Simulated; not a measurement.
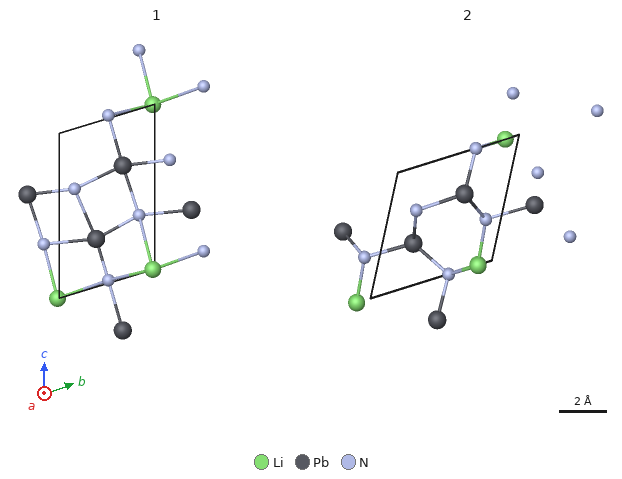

Two geometries of solid LiPb2N3 (built on the SrCu2O3-65 type type), drawn at one scale. One is the start of a relaxation, the other its converged end. A ball-and-stick model of the cell of the calculation, reduced to other axes, seen along the a axis. Lengths and directions refer to the drawn axes.

Method: DFT, PBEsol, plane waves, PAW. Set-up: plane-wave cutoff 420 eV; k-point mesh 4 × 4 × 6; occupations fermi dirac; smearing width 0.05 eV; no spin polarisation; cell and atoms relaxed; force threshold 0.01 eV/Å; at most 120 steps.

### Which of the two is the end point?

Structure 2 is the relaxed one. Case: shaken. An N atom moves most relative to the cell: 1.06 Å roughly along −a. Largest moves by element: N 1.06 Å, Pb 0.92 Å, Li 0.52 Å. The drawn cell changes as follows: a 3.697 → 3.413 Å (−7.7 %), b 4.305 → 5.495 Å (+27.6 %), c 7.126 → 5.565 Å (−21.9 %), α 73.1° → 60.4°, β 88.6° → 89.4°, γ 89.9° → 90.0°; the volume changes by −16.3 %. Some distances before and after: N–Pb 4.415 → 2.201 Å, N–Pb 4.119 → 2.201 Å, Li–N 2.923 → 4.498 Å, N–Pb 2.075 → 3.314 Å. New bonds form, among them: Li–N (3.04 → 2.12 Å), Li–N (3.09 → 2.12 Å), N–Pb (4.12 → 2.20 Å), N–Pb (4.41 → 2.20 Å). Bonds break, among them: N–Pb (2.07 → 3.31 Å), N–Pb (2.12 → 3.31 Å). Bond angles that change, for instance: N–Pb–N 174.4° → 95.8°, N–Pb–N 171.2° → 95.7°, Pb–N–Pb 179.2° → 120.8°. The space group (tolerance 0.01 Å) goes from P1 (No. 1) to C2 (No. 5). Over 26 accepted moves (30 points after the start) the energy falls by 674 meV per atom. Largest force component: 6.1 eV/Å at the start, 0.0048 eV/Å at the end. Pressure: 3.17 GPa at the start and 0.00 GPa at the end. The line search rejected the trial step at point 17 of the run. The SCF was repeated 3 times at an unchanged geometry on a basis and grid sized afresh for the cell, which shifted the energy by 19.0 meV per atom at most. Cost: 4.8 min on 2 threads of Arm Neoverse V1, on a shared host, peak memory 0.46 GiB.
